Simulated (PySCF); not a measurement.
## A study: C$_{7}$H$_{6}$O, SMILES `O=Cc1ccccc1`

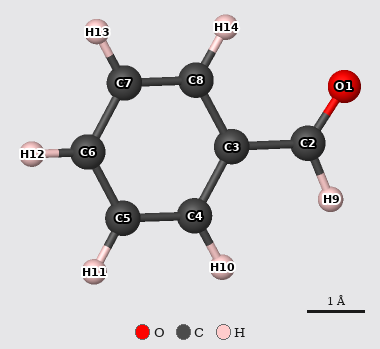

The molecule, with its atoms numbered as below. No frequency check shows the geometry to be a minimum.

Cartesian coordinates (Å):

```
O1      -2.8300   -0.3928    0.0000
C2      -1.9796    0.4604    0.0000
C3      -0.5324    0.2191    0.0000
C4       0.3638    1.2875    0.0000
C5       1.7247    1.0487    0.0000
C6       2.2005   -0.2540    0.0000
C7       1.3156   -1.3220    0.0000
C8      -0.0452   -1.0889    0.0000
H9      -2.2515    1.5357    0.0000
H10     -0.0137    2.3002    0.0000
H11      2.4193    1.8756    0.0000
H12      3.2651   -0.4370    0.0000
H13      1.6921   -2.3341    0.0000
H14     -0.7551   -1.9026    0.0000
```

Part 1: In an electric field

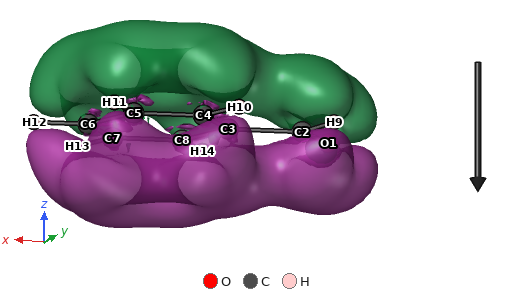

Change of the electron density in a uniform field of 0.51 V/Å along −z (arrow), surfaces at ±0.0015 e/Å³ (green: gain, purple: loss).

Computed with PySCF, ωB97X/6-31+G*, geometry: GFN2-xTB. The basis has diffuse s and p functions alone, which still leaves polarisabilities too small, most of all across bonds.

Question: What dipole is induced, and what polarisability does it imply?

Answer: The induced dipole is 1.13 D (along the field); α along this axis, from the fields in both directions, is 44 bohr³ (6.6 Å³).

Question: Which atoms gain and lose the most charge?

Answer: Hardly any: no atom's Hirshfeld charge changes by as much as 0.002 e. The density shifts from one side of each atom to the other; 0.108 electrons are displaced in all.

Part 2: Localised orbitals

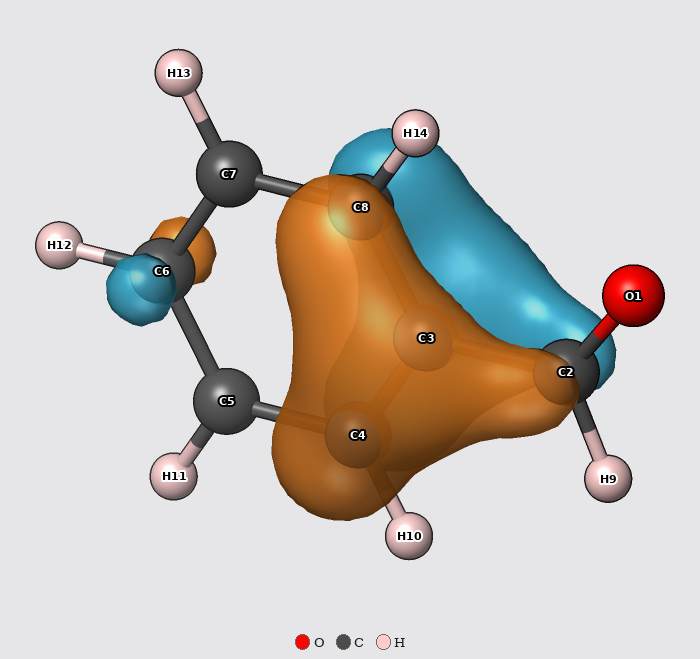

Intrinsic bond orbitals (IBO), occupied; each surface holds about 70 % of the orbital's density. Energies are diagonal elements of the Fock matrix.

Computed with PySCF, B3LYP/def2-SVPD, geometry: GFN2-xTB.

Question: What does this orbital represent?

Answer: Delocalised π orbital mainly over C3, C4, C8 and C2 (C3 51 %, C4 19 %, C8 18 %; −9.2 eV).

Question: How do all the valence pairs divide up?

Answer: 20 pairs: 14 σ bonds, 3 delocalised π orbitals, 2 lone pairs and 1 two-centre π bond.

Part 3: The π system

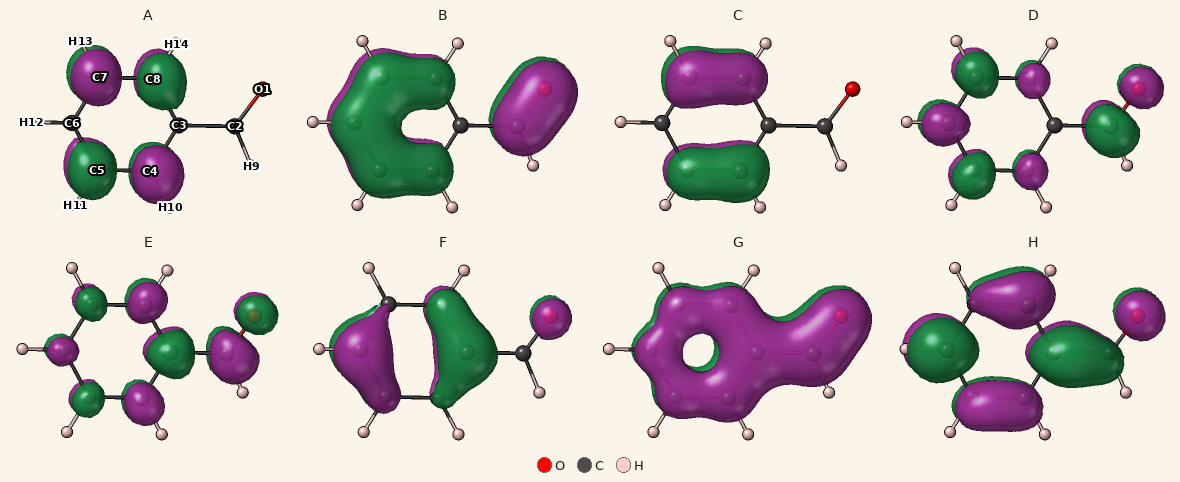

Natural orbitals of the π active space, CASSCF(8,8), triplet state at the geometry of the singlet, in random order.

Level of theory: def2-SVP basis (PySCF), at a geometry from GFN2-xTB.

Question: Which orbitals are strongly, which singly and which weakly occupied?

Answer: Strongly: G (1.93), B (1.90), C (1.72). About singly: F (1.21), H (0.79). Weakly: A (0.28), D (0.10), E (0.06). Broadly, orbitals with more nodes between bonded atoms hold fewer electrons.

Question: Where does the lowest triplet lie relative to the singlet, at this geometry and within this active space?

Answer: 4.05 eV above it by strongly contracted NEVPT2 (+3.69 eV by CASSCF); a small basis tends to put such gaps a few tenths of an eV too high. This is a vertical energy for π states alone; a state that uses lone pairs or σ orbitals may lie lower.

Cost: 3 timed runs behind this (inputs of 14 atoms) took 48 s to 2.8 min of wall time each, on one thread of Arm Neoverse V1. The hosts were shared, so the times are rough.
